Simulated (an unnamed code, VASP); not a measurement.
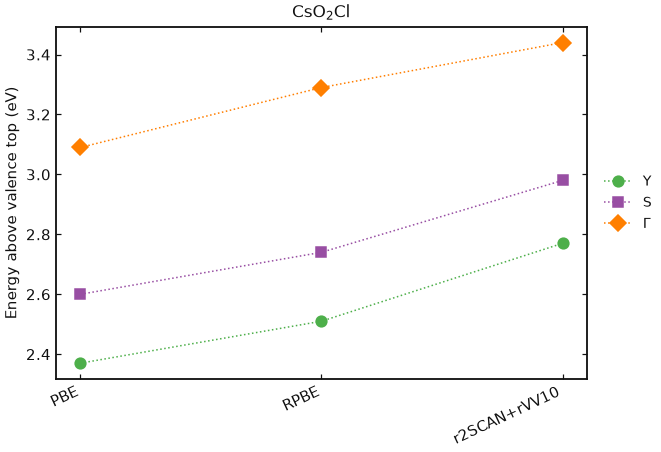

Lowest conduction level at each named k point, counted from the valence-band top at Γ, by several methods on one cell of CsO2Cl, space group Cmcm, 8 atoms in the primitive cell; a = 4.81 Å, b = 4.81 Å, c = 8.57 Å, α = 90.00°, β = 90.00°, γ = 90.64°. All runs are without spin-orbit coupling and carry no moments. In reduced coordinates of the cell that was run, Y is (−0.5, 0.5, 0) and S is (0, 0.5, 0).

Q: How do the methods rank at Y?

A: From low to high: PBE 2.37, RPBE 2.51, r2SCAN+rVV10 2.77 eV.

Q: Do the methods agree on which of these conduction levels is lowest?

A: Yes: all put it at Y.

```csv
method,program,Y (eV),S (eV),Γ (eV)
PBE,VASP,2.37,2.60,3.09
RPBE,VASP,2.51,2.74,3.29
r2SCAN+rVV10,unnamed code,2.77,2.98,3.44
```

Settings. PBE: VASP PAW PBE potentials, release 64 (Cs_sv, Cl, O), 6×6×3 k mesh, 520 eV cutoff, Fermi-Dirac smearing of 0.05 eV (VASP 6.6.1). RPBE: RPBE with D3 dispersion, VASP PAW PBE potentials, release 64 (Cs_sv, Cl, O), 6×6×3 k mesh, 520 eV cutoff, Gaussian smearing of 0.1 eV (VASP). r2SCAN+rVV10: unnamed-code PAW, 6×6×3 k mesh, 500 eV cutoff, Fermi-Dirac smearing of 0.1 eV (unnamed code).

These are three of the 6 methods that were run on this cell. The runs come from different programs, which adds differences of its own. LDA, GGA and most meta-GGA functionals understate gaps. The cell comes from a database of computed structures, and whether it is the stable form of this composition wasn't checked. RPBE and r2SCAN+rVV10: the PAW data sets were made with another functional.

Wall times: unnamed code, 2.8 min on 4 threads. Between them, the runs used 1 to 4 threads of various Arm Neoverse and Intel Xeon processors. The times give a sense of scale, and aren't a controlled comparison. The hosts were shared, so the times are rough. The unnamed code was a development build.
